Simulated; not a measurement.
PtTe2: single-point calculation

The run: single-point calculation of PtTe2 (slab, 6 atoms in the cell). Method and program: DFT, PBE, dispersion d3bj, plane waves, PAW, PAW set soft_1.

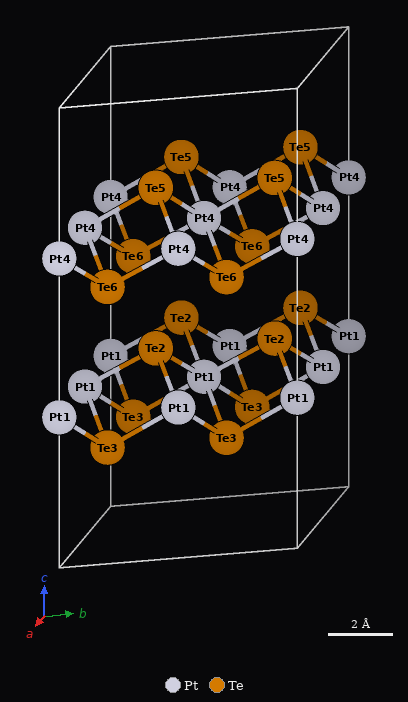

Figure 1. The input geometry (ball-and-stick view of the 2 × 2 repeat of the cell, with the vacuum cut short, seen slightly off an axis; atoms are numbered from 1 in the order of the input). An atom can appear more than once, as a periodic image. Near neighbours in the periodic cell (some may lie outside the picture): Pt has 6 Te at 2.67 to 2.70 Å; Te has 3 Pt at 2.67 to 2.70 Å.

### The input
```yaml
crystal:
  lattice:
    - [3.9737191314, 0.0, 0.0]
    - [-1.9868595657, 3.4413417153, 0.0]
    - [0.0, 0.0, 23.132510464]
  atoms:
    - { symbol: Pt, position: [0.0, 0.0, 0.2564640527] }
    - { symbol: Te, position: [0.3333333333, 0.6666666667, 0.3158714603] }
    - { symbol: Te, position: [0.6666666667, 0.3333333333, 0.1945314153] }
    - { symbol: Pt, position: [0.0, 1.0, 0.4814450323] }
    - { symbol: Te, position: [0.3333333333, 1.6666666667, 0.5433753154] }
    - { symbol: Te, position: [0.6666666667, 1.3333333333, 0.422037789] }
basis:
  ecutwfc: 420
kpoints:
  mp_grid: { grid: [9, 9, 1] }
hamiltonian:
  xc: pbe
  pseudopotentials: { kind: paw, paw: { folder: soft_1 } }
  dispersion: d3bj
scf:
  max_iter: 100
output:
  forces: true
  eigenvalues: true
efield:
  axis: 3
  dipole_correction: true
  ramp_width: 0.04
```

Run on 1 thread of Arm Neoverse V2, 24 GiB of memory available, shared host.

Launched with:
```bash
dft run input.yaml --threads 1 --pin off --max-ram 3072MiB --backend cpu --events-out ev --progress --plain --runs-dir out
```

### What the program printed
```
Error: YAML parse error: `scf.occupations.method` is required: fixed only where the cell keeps a band gap throughout the run, explicit beside scf.occupations.values (under evaluate: without them), else a smearing such as fermi_dirac (scf.occupations.width is optional; its entry in the input reference gives the default)
```

### What the run reported

```tsv
quantity	value
outcome	refused by the program
```

### What went wrong

This input holds a deliberate fault: no occupation method (`scf.occupations`). The program refused the input: “YAML parse error: `scf.occupations.method` is required: fixed only where the cell keeps a band gap throughout the run, explicit beside scf.occupations.values (under evaluate: without them), else a smearing such as fermi_dirac (scf.occupations.width is optional; its entry in the input reference gives the default)”

The run behind this (6 atoms in its input) lasted 0.02 s of wall time on one thread of Arm Neoverse V2. The machine was shared, so the time is rough. The program was a development build.
